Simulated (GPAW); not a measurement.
# Rh chain with one B atom in line: one junction, four ways to compute it

The conductance of a Rh chain with one B atom in line at zero bias, for electrons of each energy, on one geometry (GPAW), by PBE and DZP basis; PBE and SZP basis; PBE and SZ basis; revPBE and DZP basis. SZ, SZP and DZP are atomic-orbital bases of growing size. The atoms stand where they were built, without relaxation. Both spins are treated alike.

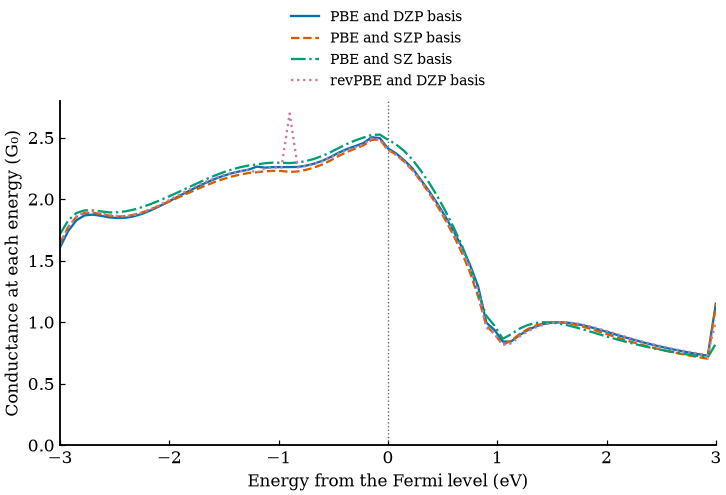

| run | conductance at the Fermi level (G₀ = 2e²/h) |
| --- | --- |
| PBE and DZP basis | 2.41 |
| PBE and SZP basis | 2.40 |
| PBE and SZ basis | 2.48 |
| revPBE and DZP basis | 2.40 |

At the Fermi level the conductances lie within 4 % of each other. The largest difference from the first one anywhere in the window is 0.44 G₀. Peaks and dips narrower than the step between energies can be missed or misdrawn.

Wall times in the study that this comes from, which may hold more runs than are used here (GPAW, transmission, BRh14, 15 atoms, k-mesh 1×1×3, transverse mesh 1×1), all on 1 thread of AMD EPYC 9R45 (Zen 5), shared host:

| level | basis | wall time |
| --- | --- | --- |
| PBE, LCAO | dzp | 1.9 min |
| PBE, LCAO | szp(dzp) | 76 s |
| PBE, LCAO | sz(dzp) | 57 s |
| revPBE, LCAO | dzp | 1.8 min |
